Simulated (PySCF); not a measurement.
# VH6S6 (-3): ligand-field states

Wanted: ligand-field states for VH6S6 (-3).

Programs: PySCF 2.14.0, with routines of our own; each step states its level. All values are computed. Atoms count from 0.

### Step 1. The system as given

13 atoms, charge -3, states of the metal's open shell are computed; geometry from: model geometry, bond lengths from ionic radii.

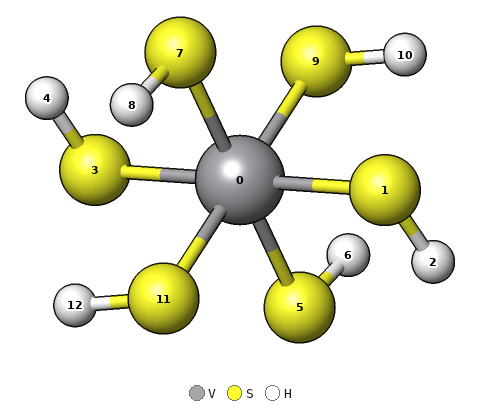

The starting geometry (vanadium grey, sulfur yellow, hydrogen white); sticks join atoms by distance alone.

### Step 2. Ligand-field states: state-averaged CASSCF in water

What the job is given:

```
{"job": {"kind": "lf", "basis": {"metal": "x2c-TZVPall", "ligand": "x2c-SVPall"}, "nevpt": true, "solvent": "water"}, "charge": -3, "metal": "V", "open_shell": "d2"}
V      0.000000     0.000000     0.000000
S      0.000000     0.000000     2.380000
H      1.320000     0.000000     2.630000
S      0.000000     0.000000    -2.380000
H     -1.320000     0.000000    -2.630000
S      2.380000     0.000000     0.000000
H      2.630000     1.320000     0.000000
S     -2.380000     0.000000     0.000000
H     -2.630000    -1.320000     0.000000
S      0.000000     2.380000     0.000000
H      0.000000     2.630000     1.320000
S     -0.000000    -2.380000     0.000000
H     -0.000000    -2.630000    -1.320000
```

Level: state-averaged CASSCF of the metal d shell, SC-NEVPT2 on the averaged canonical orbitals, state-interaction spin-orbit coupling.

Launch:

```bash
> OMP_NUM_THREADS=1 python lf_run.py task.json out
```

The driver reads the jobs from task.json and runs them one after another.

Standard output:

```text
basis functions 186, electrons 128, active (2e, 5o)
stage 1: DIIS on the effective Fock matrix, level shift 0.30
cycle   1  E = -3341.3093388940  dE = -3.341e+03  max|g| = 9.715e-01
cycle   2  E = -3337.3290978279  dE =  3.980e+00  max|g| = 2.540e+00
cycle   3  E = -3338.5068915267  dE = -1.178e+00  max|g| = 2.616e+00
cycle   4  E = -3342.6954364901  dE = -4.189e+00  max|g| = 2.877e-01
cycle   5  E = -3342.7193642542  dE = -2.393e-02  max|g| = 5.155e-01
cycle   6  E = -3342.7555246870  dE = -3.616e-02  max|g| = 4.874e-01
cycle   7  E = -3342.8340650230  dE = -7.854e-02  max|g| = 2.758e-01
cycle   8  E = -3342.8747343037  dE = -4.067e-02  max|g| = 7.242e-02
cycle   9  E = -3342.8807860994  dE = -6.052e-03  max|g| = 2.059e-02
cycle  10  E = -3342.8815691319  dE = -7.830e-04  max|g| = 2.228e-02
cycle  11  E = -3342.8817883143  dE = -2.192e-04  max|g| = 2.826e-02
cycle  12  E = -3342.8823153684  dE = -5.271e-04  max|g| = 9.234e-03
cycle  13  E = -3342.8823441771  dE = -2.881e-05  max|g| = 6.528e-03
cycle  14  E = -3342.8823319093  dE =  1.227e-05  max|g| = 5.776e-03
cycle  15  E = -3342.8823402843  dE = -8.375e-06  max|g| = 5.835e-03
cycle  16  E = -3342.8823351347  dE =  5.150e-06  max|g| = 6.388e-03
cycle  17  E = -3342.8823289726  dE =  6.162e-06  max|g| = 6.120e-03
cycle  18  E = -3342.8822902218  dE =  3.875e-05  max|g| = 7.450e-03
cycle  19  E = -3342.8821990903  dE =  9.113e-05  max|g| = 9.735e-03
cycle  20  E = -3342.8819855790  dE =  2.135e-04  max|g| = 1.585e-02
cycle  21  E = -3342.8814466278  dE =  5.390e-04  max|g| = 2.737e-02
cycle  22  E = -3342.8801205333  dE =  1.326e-03  max|g| = 4.689e-02
cycle  23  E = -3342.8765484812  dE =  3.572e-03  max|g| = 7.843e-02
stage 2: quasi-Newton rotations from the point of smallest gradient
cycle  25  E = -3342.8823714328  dE = -3.952e-05  max|g| = 4.529e-03
cycle  26  E = -3342.8823938508  dE = -2.242e-05  max|g| = 1.114e-03
cycle  27  E = -3342.8823951773  dE = -1.327e-06  max|g| = 2.983e-04
cycle  28  E = -3342.8823953978  dE = -2.205e-07  max|g| = 5.665e-05
cycle  29  E = -3342.8823954061  dE = -8.360e-09  max|g| = 1.732e-05
cycle  30  E = -3342.8823954075  dE = -1.385e-09  max|g| = 3.435e-06
converged average energy = -3342.8823954075

 mult deg   label        CASSCF/cm-1   NEVPT2/cm-1
   3   1   3Ag                 0.0           0.0
   3   2   3Eg                38.8          61.7
   1   2   1Eg             12750.2       10661.7
   1   1   1Ag             12852.0       10785.7
   1   2   1Eg             13163.1       10935.3
   3   1   3Ag             14715.6       17944.6
   3   2   3Eg             14798.9       18034.6
   1   1   1Ag             27157.7       23617.9
   3   1   3Ag             26099.2       26087.3
   3   2   3Eg             26280.5       26247.2
   1   1   1Ag             28422.9       29296.5
   1   2   1Eg             28451.0       29341.6
   1   1   1Ag             31367.3       32081.2
   1   2   1Eg             31458.1       32179.4
   3   1   3Ag             31322.8       37359.8
   1   2   1Eg             44501.6       48179.2
   1   1   1Ag             61823.4       59377.9

spin-orbit levels / cm-1
      0.00  x1  3Ag 0.74 3Eg 0.26
      5.69  x2  3Ag 0.62 3Eg 0.37
     38.84  x2  3Eg 1.00
    250.07  x2  3Eg 0.63 3Ag 0.37
    279.89  x1  3Eg 1.00
    376.82  x1  3Eg 0.74 3Ag 0.26
  10756.34  x2  1Eg 1.00
  10880.12  x1  1Ag 1.00
  11035.76  x2  1Eg 1.00
  18002.52  x1  3Ag 0.67 3Eg 0.33
  18032.19  x2  3Ag 0.87 3Eg 0.13
  18094.36  x1  3Eg 1.00
  18133.33  x1  3Eg 0.67 3Ag 0.33
  18155.28  x2  3Eg 0.87 3Ag 0.13
  18182.76  x2  3Eg 1.00
  23710.33  x1  1Ag 1.00
  26125.71  x1  3Ag 0.71 3Eg 0.29
  26160.80  x2  3Ag 0.87 3Eg 0.13
  26275.41  x1  3Eg 1.00
  26342.14  x1  3Eg 0.71 3Ag 0.29
  26377.11  x2  3Eg 0.87 3Ag 0.13
  26420.89  x2  3Eg 1.00
  29400.03  x1  1Ag 1.00
  29444.56  x2  1Eg 1.00
  32183.96  x1  1Ag 1.00
  32282.13  x2  1Eg 1.00
  37467.25  x1  3Ag 1.00
  37467.44  x2  3Ag 1.00
  48283.30  x2  1Eg 1.00
  59483.29  x1  1Ag 1.00
```

Wall time 28 s (1 thread of Arm Neoverse V1, shared host); peak memory 0.52 GiB.

Warnings kept with the result: strongly covalent, metal-shell active space is small for this complex.

From this job:

```
             quantity     value
spin-orbit constant ζ  172 cm⁻¹
```

Powder susceptibility:

```
T (K)  χT (cm³ K/mol)  μ(eff)
    2           0.086    0.83
    5           0.154    1.11
   10           0.188    1.23
   20           0.223    1.34
   30           0.255    1.43
   50           0.321    1.60
   75           0.408    1.81
  100           0.494    1.99
  150           0.648    2.28
  200           0.770    2.48
  250           0.864    2.63
  300           0.936    2.74
```

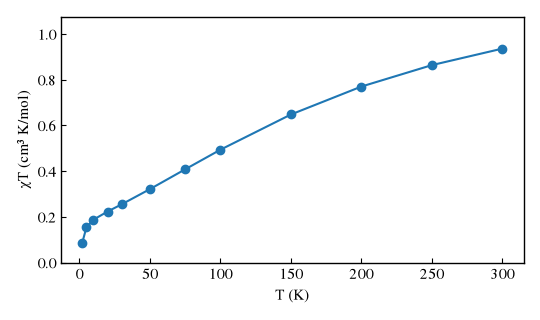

χT against temperature.

### Step 3. Ligand-field states: state-averaged CASSCF (axial bond length × 0.9) in water

What the job is given:

```
{"job": {"kind": "lf", "basis": {"metal": "x2c-TZVPall", "ligand": "x2c-SVPall"}, "nevpt": true, "solvent": "water", "reuse": true}, "charge": -3, "metal": "V", "open_shell": "d2"}
V      0.000000     0.000000     0.000000
S      0.000000     0.000000     2.142000
H      1.320000     0.000000     2.392000
S      0.000000     0.000000    -2.142000
H     -1.320000     0.000000    -2.392000
S      2.380000     0.000000     0.000000
H      2.630000     1.320000     0.000000
S     -2.380000     0.000000     0.000000
H     -2.630000    -1.320000     0.000000
S      0.000000     2.380000     0.000000
H      0.000000     2.630000     1.320000
S     -0.000000    -2.380000     0.000000
H     -0.000000    -2.630000    -1.320000
```

With the program's defaults for keys left out, this is: state-averaged CASSCF of the metal d shell, SC-NEVPT2 on the averaged canonical orbitals, state-interaction spin-orbit coupling.

Standard output:

```text
basis functions 186, electrons 128, active (2e, 5o)
start from the orbitals of the previous structure
stage 1: DIIS on the effective Fock matrix, level shift 0.30
cycle   1  E = -3339.0386664541  dE = -3.339e+03  max|g| = 3.986e+00
cycle   2  E = -3341.9532267708  dE = -2.915e+00  max|g| = 1.072e+00
cycle   3  E = -3342.2478156506  dE = -2.946e-01  max|g| = 8.144e-01
cycle   4  E = -3342.6834118298  dE = -4.356e-01  max|g| = 2.664e-01
cycle   5  E = -3342.7894353674  dE = -1.060e-01  max|g| = 6.326e-02
cycle   6  E = -3342.7950007892  dE = -5.565e-03  max|g| = 4.465e-02
cycle   7  E = -3342.7901103049  dE =  4.890e-03  max|g| = 7.946e-02
cycle   8  E = -3342.7894740321  dE =  6.363e-04  max|g| = 8.685e-02
cycle   9  E = -3342.7885947442  dE =  8.793e-04  max|g| = 9.276e-02
cycle  10  E = -3342.7868587191  dE =  1.736e-03  max|g| = 9.905e-02
cycle  11  E = -3342.7840942410  dE =  2.764e-03  max|g| = 1.090e-01
cycle  12  E = -3342.7699886826  dE =  1.411e-02  max|g| = 1.626e-01
cycle  13  E = -3342.7324050231  dE =  3.758e-02  max|g| = 2.480e-01
cycle  14  E = -3342.6477744591  dE =  8.463e-02  max|g| = 3.860e-01
cycle  15  E = -3342.4137879741  dE =  2.340e-01  max|g| = 7.206e-01
stage 2: quasi-Newton rotations from the point of smallest gradient
cycle  17  E = -3342.7978739623  dE = -2.873e-03  max|g| = 3.468e-02
cycle  18  E = -3342.7988947612  dE = -1.021e-03  max|g| = 8.516e-03
cycle  19  E = -3342.7989883387  dE = -9.358e-05  max|g| = 1.604e-03
cycle  20  E = -3342.7989965771  dE = -8.238e-06  max|g| = 5.099e-04
cycle  21  E = -3342.7989974749  dE = -8.978e-07  max|g| = 1.220e-04
cycle  22  E = -3342.7989975451  dE = -7.025e-08  max|g| = 4.094e-05
cycle  23  E = -3342.7989975538  dE = -8.678e-09  max|g| = 1.187e-05
cycle  24  E = -3342.7989975544  dE = -5.994e-10  max|g| = 2.137e-06
converged average energy = -3342.7989975544

 mult deg   label        CASSCF/cm-1   NEVPT2/cm-1
   3   1   3Ag                 0.0           0.0
   3   1   3Ag              1923.6        2490.3
   3   1   3Ag              2707.1        3720.3
   1   1   1Ag             12328.7        9922.3
   1   1   1Ag             12156.2       10088.9
   1   1   1Ag             14275.9       12557.7
   1   1   1Ag             14756.7       13768.6
   1   1   1Ag             15547.0       14127.7
   3   1   3Ag             15533.6       18905.3
   3   1   3Ag             18307.6       22554.2
   1   1   1Ag             28370.4       25321.4
   3   1   3Ag             22596.4       26692.7
   3   1   3Ag             26100.8       26916.3
   1   1   1Ag             28087.7       29240.7
   3   1   3Ag             31351.5       31826.8
   1   1   1Ag             31209.3       32791.6
   1   1   1Ag             30740.9       32859.5
   3   1   3Ag             34352.0       35722.4
   1   1   1Ag             35119.7       36892.0
   1   1   1Ag             36866.9       37833.9
   1   1   1Ag             39976.7       41796.5
   3   1   3Ag             38813.3       45834.6
   1   1   1Ag             49249.2       52779.6
   1   1   1Ag             51233.6       55891.1
   1   1   1Ag             69825.3       69512.3

spin-orbit levels / cm-1
      0.00  x1  3Ag 1.00
      5.67  x1  3Ag 1.00
      5.83  x1  3Ag 1.00
   2491.05  x1  3Ag 0.99
   2491.94  x1  3Ag 0.99
   2504.93  x1  3Ag 1.00
   3733.80  x1  3Ag 1.00
   3738.89  x1  3Ag 0.99
   3741.01  x1  3Ag 0.99
   9936.44  x1  1Ag 1.00
  10097.64  x1  1Ag 1.00
  12566.79  x1  1Ag 1.00
  13776.01  x1  1Ag 1.00
  14139.14  x1  1Ag 1.00
  18918.61  x1  3Ag 1.00
  18919.41  x1  3Ag 1.00
  18920.61  x1  3Ag 1.00
  22567.67  x1  3Ag 1.00
  22568.35  x1  3Ag 1.00
  22568.65  x1  3Ag 1.00
  25329.73  x1  1Ag 1.00
  26705.03  x1  3Ag 1.00
  26705.24  x1  3Ag 1.00
  26705.49  x1  3Ag 1.00
  26927.66  x1  3Ag 1.00
  26928.18  x1  3Ag 1.00
  26932.84  x1  3Ag 1.00
  29255.75  x1  1Ag 1.00
  31836.78  x1  3Ag 1.00
  31837.67  x1  3Ag 1.00
```

It took 21 s on 1 thread of Arm Neoverse V1, shared host; peak memory 0.61 GiB.

Warnings kept with the result: strongly covalent, metal-shell active space is small for this complex.

Key values:

```
             quantity     value
spin-orbit constant ζ  165 cm⁻¹
```

Powder susceptibility:

```
T (K)  χT (cm³ K/mol)  μ(eff)
    2           0.428    1.85
   20           0.919    2.71
  100           0.947    2.75
  300           0.988    2.81
```

### Step 4. Ligand-field states: state-averaged CASSCF (axial bond length × 0.95) in water

The job, as its differences from that of step 3:

```diff
@@ -2,6 +2,6 @@
 V      0.000000     0.000000     0.000000
-S      0.000000     0.000000     2.142000
-H      1.320000     0.000000     2.392000
-S      0.000000     0.000000    -2.142000
-H     -1.320000     0.000000    -2.392000
+S      0.000000     0.000000     2.261000
+H      1.320000     0.000000     2.511000
+S      0.000000     0.000000    -2.261000
+H     -1.320000     0.000000    -2.511000
 S      2.380000     0.000000     0.000000
```

Level: state-averaged CASSCF of the metal d shell, SC-NEVPT2 on the averaged canonical orbitals, state-interaction spin-orbit coupling.

Standard output:

```text
basis functions 186, electrons 128, active (2e, 5o)
start from the orbitals of the previous structure
stage 1: DIIS on the effective Fock matrix, level shift 0.30
cycle   1  E = -3341.3648613563  dE = -3.341e+03  max|g| = 3.525e+00
cycle   2  E = -3342.7741063844  dE = -1.409e+00  max|g| = 2.651e-01
cycle   3  E = -3342.8357029631  dE = -6.160e-02  max|g| = 7.142e-02
cycle   4  E = -3342.8116865882  dE =  2.402e-02  max|g| = 2.213e-01
cycle   5  E = -3342.8149898213  dE = -3.303e-03  max|g| = 2.044e-01
cycle   6  E = -3342.8198616498  dE = -4.872e-03  max|g| = 1.772e-01
cycle   7  E = -3342.8277194972  dE = -7.858e-03  max|g| = 1.626e-01
cycle   8  E = -3342.8404463382  dE = -1.273e-02  max|g| = 1.109e-01
cycle   9  E = -3342.8465404970  dE = -6.094e-03  max|g| = 6.021e-02
cycle  10  E = -3342.8482563142  dE = -1.716e-03  max|g| = 4.074e-02
cycle  11  E = -3342.8490232084  dE = -7.669e-04  max|g| = 3.700e-02
cycle  12  E = -3342.8492340175  dE = -2.108e-04  max|g| = 3.552e-02
cycle  13  E = -3342.8495115341  dE = -2.775e-04  max|g| = 3.203e-02
cycle  14  E = -3342.8496232968  dE = -1.118e-04  max|g| = 3.181e-02
cycle  15  E = -3342.8497279464  dE = -1.046e-04  max|g| = 3.072e-02
stage 2: quasi-Newton rotations from the point of smallest gradient
cycle  17  E = -3342.8502300290  dE = -5.021e-04  max|g| = 1.874e-02
cycle  18  E = -3342.8505894583  dE = -3.594e-04  max|g| = 3.997e-03
cycle  19  E = -3342.8506107244  dE = -2.127e-05  max|g| = 1.166e-03
cycle  20  E = -3342.8506145442  dE = -3.820e-06  max|g| = 2.128e-04
cycle  21  E = -3342.8506147068  dE = -1.626e-07  max|g| = 6.940e-05
cycle  22  E = -3342.8506147300  dE = -2.311e-08  max|g| = 2.456e-05
cycle  23  E = -3342.8506147312  dE = -1.208e-09  max|g| = 4.908e-06
converged average energy = -3342.8506147312

 mult deg   label        CASSCF/cm-1   NEVPT2/cm-1
   3   1   3Ag                 0.0           0.0
   3   1   3Ag               811.3        1052.1
   3   1   3Ag              1103.2        1527.3
   1   1   1Ag             12486.3       10414.6
   1   1   1Ag             12793.6       10524.8
   1   1   1Ag             13446.2       11501.6
   1   1   1Ag             13564.2       11928.1
   1   1   1Ag             14179.8       12338.0
   3   1   3Ag             15223.1       18541.3
   3   1   3Ag             16362.9       20037.9
   3   1   3Ag             18406.2       22100.2
   1   1   1Ag             27654.3       24152.1
   3   1   3Ag             25993.2       26318.3
   3   1   3Ag             28536.0       28785.9
   1   1   1Ag             28413.8       29420.5
   3   1   3Ag             29764.6       30399.4
   1   1   1Ag             29473.4       30873.8
   1   1   1Ag             31141.1       32240.0
   1   1   1Ag             31574.2       32926.3
   1   1   1Ag             33898.1       34803.5
   1   1   1Ag             35211.1       36483.0
   3   1   3Ag             34765.4       41297.5
   1   1   1Ag             47198.3       50987.9
   1   1   1Ag             47631.9       51802.9
   1   1   1Ag             64945.9       63493.5

spin-orbit levels / cm-1
      0.00  x1  3Ag 0.99
     10.05  x1  3Ag 0.99
     11.97  x1  3Ag 0.99
   1048.59  x1  3Ag 0.95 3Ag 0.05
   1052.17  x1  3Ag 0.94 3Ag 0.06
   1085.56  x1  3Ag 0.99
   1558.26  x1  3Ag 0.99
   1573.89  x1  3Ag 0.95 3Ag 0.05
   1584.99  x1  3Ag 0.94 3Ag 0.05
  10434.04  x1  1Ag 1.00
  10549.43  x1  1Ag 1.00
  11521.28  x1  1Ag 1.00
  11946.94  x1  1Ag 1.00
  12361.68  x1  1Ag 1.00
  18565.29  x1  3Ag 1.00
  18566.68  x1  3Ag 1.00
  18568.10  x1  3Ag 1.00
  20064.14  x1  3Ag 1.00
  20064.28  x1  3Ag 1.00
  20065.32  x1  3Ag 1.00
  22125.85  x1  3Ag 1.00
  22126.25  x1  3Ag 1.00
  22126.50  x1  3Ag 1.00
  24171.15  x1  1Ag 1.00
  26340.60  x1  3Ag 1.00
  26341.13  x1  3Ag 1.00
  26344.42  x1  3Ag 1.00
  28805.70  x1  3Ag 1.00
  28810.49  x1  3Ag 1.00
  28810.73  x1  3Ag 1.00
```

It took 20 s on 1 thread of Arm Neoverse V1, shared host; peak memory 0.59 GiB.

Warnings kept with the result: strongly covalent, metal-shell active space is small for this complex.

In short:

```
             quantity     value
spin-orbit constant ζ  169 cm⁻¹
```

Powder susceptibility:

```
T (K)  χT (cm³ K/mol)  μ(eff)
    2           0.198    1.26
   20           0.801    2.53
  100           0.881    2.65
  300           0.973    2.79
```

### Step 5. Ligand-field states: state-averaged CASSCF (axial bond length × 1.05) in water

The job, as its differences from that of step 4:

```diff
@@ -2,6 +2,6 @@
 V      0.000000     0.000000     0.000000
-S      0.000000     0.000000     2.261000
-H      1.320000     0.000000     2.511000
-S      0.000000     0.000000    -2.261000
-H     -1.320000     0.000000    -2.511000
+S      0.000000     0.000000     2.499000
+H      1.320000     0.000000     2.749000
+S      0.000000     0.000000    -2.499000
+H     -1.320000     0.000000    -2.749000
 S      2.380000     0.000000     0.000000
```

Method: state-averaged CASSCF of the metal d shell, SC-NEVPT2 on the averaged canonical orbitals, state-interaction spin-orbit coupling.

Standard output:

```text
basis functions 186, electrons 128, active (2e, 5o)
start from the orbitals of the previous structure
stage 1: DIIS on the effective Fock matrix, level shift 0.30
cycle   1  E = -3340.2948283036  dE = -3.340e+03  max|g| = 3.506e+00
cycle   2  E = -3342.7187657870  dE = -2.424e+00  max|g| = 3.009e-01
cycle   3  E = -3342.8556213596  dE = -1.369e-01  max|g| = 1.308e-01
cycle   4  E = -3342.7103501722  dE =  1.453e-01  max|g| = 5.134e-01
cycle   5  E = -3342.5875862566  dE =  1.228e-01  max|g| = 6.955e-01
cycle   6  E = -3342.2575366358  dE =  3.300e-01  max|g| = 1.135e+00
cycle   7  E = -3341.8000481277  dE =  4.575e-01  max|g| = 1.322e+00
cycle   8  E = -3341.4477841426  dE =  3.523e-01  max|g| = 1.619e+00
cycle   9  E = -3341.1942414906  dE =  2.535e-01  max|g| = 1.703e+00
cycle  10  E = -3340.7712980146  dE =  4.229e-01  max|g| = 1.552e+00
cycle  11  E = -3340.3282569124  dE =  4.430e-01  max|g| = 1.805e+00
cycle  12  E = -3340.0006892511  dE =  3.276e-01  max|g| = 2.055e+00
cycle  13  E = -3340.0461527055  dE = -4.546e-02  max|g| = 2.130e+00
cycle  14  E = -3340.1633172662  dE = -1.172e-01  max|g| = 2.025e+00
cycle  15  E = -3340.1536285964  dE =  9.689e-03  max|g| = 2.068e+00
stage 2: quasi-Newton rotations from the point of smallest gradient
cycle  17  E = -3342.8875553269  dE = -3.193e-02  max|g| = 1.139e-01
cycle  18  E = -3342.9000645421  dE = -1.251e-02  max|g| = 1.782e-02
cycle  19  E = -3342.9005700521  dE = -5.055e-04  max|g| = 3.793e-03
cycle  20  E = -3342.9006118792  dE = -4.183e-05  max|g| = 8.369e-04
cycle  21  E = -3342.9006142138  dE = -2.335e-06  max|g| = 2.618e-04
cycle  22  E = -3342.9006143913  dE = -1.775e-07  max|g| = 3.645e-05
cycle  23  E = -3342.9006144063  dE = -1.496e-08  max|g| = 1.415e-05
cycle  24  E = -3342.9006144079  dE = -1.634e-09  max|g| = 3.468e-06
converged average energy = -3342.9006144079

 mult deg   label        CASSCF/cm-1   NEVPT2/cm-1
   3   1   3Ag                 0.0           0.0
   3   1   3Ag               148.2         264.5
   3   1   3Ag               738.9        1038.9
   1   1   1Ag             13102.0       10860.2
   1   1   1Ag             13012.6       10869.9
   1   1   1Ag             12908.8       11007.8
   1   1   1Ag             13748.7       11921.9
   1   1   1Ag             14147.2       12168.4
   3   1   3Ag             12388.4       15393.9
   3   1   3Ag             13999.3       17006.5
   3   1   3Ag             14772.1       18020.3
   3   1   3Ag             24395.5       24171.0
   1   1   1Ag             27270.5       24835.8
   3   1   3Ag             25233.4       25297.8
   1   1   1Ag             26500.2       27134.3
   1   1   1Ag             27254.6       27291.5
   3   1   3Ag             27356.5       27330.8
   1   1   1Ag             27942.5       28780.1
   1   1   1Ag             30197.2       30843.5
   1   1   1Ag             31146.2       32067.4
   1   1   1Ag             32599.5       33290.4
   3   1   3Ag             29166.6       34966.8
   1   1   1Ag             42160.1       45202.1
   1   1   1Ag             42554.2       46011.6
   1   1   1Ag             60975.2       58357.4

spin-orbit levels / cm-1
      0.00  x1  3Ag 0.88 3Ag 0.12
      6.24  x1  3Ag 0.86 3Ag 0.14
     43.53  x1  3Ag 0.99
    300.25  x1  3Ag 0.98
    334.20  x1  3Ag 0.85 3Ag 0.11 3Ag 0.04
    369.09  x1  3Ag 0.86 3Ag 0.14
   1106.67  x1  3Ag 0.99
   1113.88  x1  3Ag 0.98
   1127.84  x1  3Ag 0.95
  10915.61  x1  1Ag 0.78 1Ag 0.22
  10922.62  x1  1Ag 0.78 1Ag 0.22
  11057.30  x1  1Ag 1.00
  11969.86  x1  1Ag 1.00
  12225.87  x1  1Ag 1.00
  15452.86  x1  3Ag 1.00
  15456.69  x1  3Ag 1.00
  15458.75  x1  3Ag 1.00
  17066.63  x1  3Ag 1.00
  17067.89  x1  3Ag 1.00
  17068.64  x1  3Ag 1.00
  18081.63  x1  3Ag 1.00
  18082.69  x1  3Ag 1.00
  18083.39  x1  3Ag 1.00
  24216.17  x1  3Ag 0.98
  24225.89  x1  3Ag 1.00
  24227.77  x1  3Ag 1.00
  24886.77  x1  1Ag 0.96
  25352.23  x1  3Ag 1.00
  25357.34  x1  3Ag 1.00
  25371.33  x1  3Ag 0.97
```

Wall time 21 s (1 thread of Arm Neoverse V1, shared host); peak memory 0.63 GiB.

Warnings kept with the result: strongly covalent, metal-shell active space is small for this complex.

In short:

```
             quantity     value
spin-orbit constant ζ  173 cm⁻¹
```

Powder susceptibility:

```
T (K)  χT (cm³ K/mol)  μ(eff)
    2           0.092    0.86
   20           0.403    1.79
  100           0.686    2.34
  300           0.947    2.75
```

(Part 1 of 2 ends here.)
